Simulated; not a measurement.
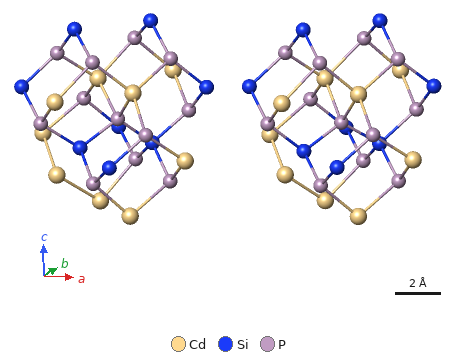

Two geometries of a defect cell of composition Cd17Si16P31, drawn at one scale. One is the start of a relaxation, the other its converged end. The picture is a ball-and-stick view of the atoms within 5.0 Å of the atom that moves most (axes of the cell of the calculation, reduced to other axes (origin shifted)), seen slightly off an axis. Lengths and directions refer to the drawn axes.

Level of theory: DFT, PBEsol, PAW, plane waves. Settings: plane-wave cutoff 420 eV; k-point mesh 1 × 1 × 1; mesh shifted by (0.25, 0.25, 0.25); collinear spin; atoms relaxed in a fixed cell; force threshold 0.03 eV/Å; at most 80 steps.

### Which one is relaxed?

The left one is the relaxed one. The atoms of the start lie slightly off their symmetric places, so part of the fall in energy undoes that. Over 5 geometry steps the energy falls by 1.480 eV per cell of the calculation. The largest force component goes from 2.1 to 0.011 eV/Å. The atom that moves furthest is a P atom (0.29 Å roughly along [3 0 2]). By element the largest moves are P 0.29 Å, Si 0.26 Å, Cd 0.24 Å. The lattice vectors keep their values. Among the contacts that change: Cd–Cd 2.572 → 2.804 Å, Cd–Si 2.240 → 2.448 Å, Cd–P 2.550 → 2.481 Å, P–Si 2.208 → 2.270 Å. Bond angles that change, for instance: P–Cd–P 106.1° → 98.4°, Cd–P–Si 111.3° → 118.8°, Cd–Cd–Cd 98.5° → 92.2°.

The PBEsol relaxation behind this (64 atoms in its input) took 5.8 s of wall time on one NVIDIA GB200 GPU, with 8 threads of Arm Neoverse V2. Launch command: `dft run in.yaml --threads 8 --pin off --max-ram 118750MiB --runs-dir r --events-out ev --progress --plain --backend cuda --devices 0, --max-vram 170GiB`. The host was shared, so the time is rough. The program was a development build.
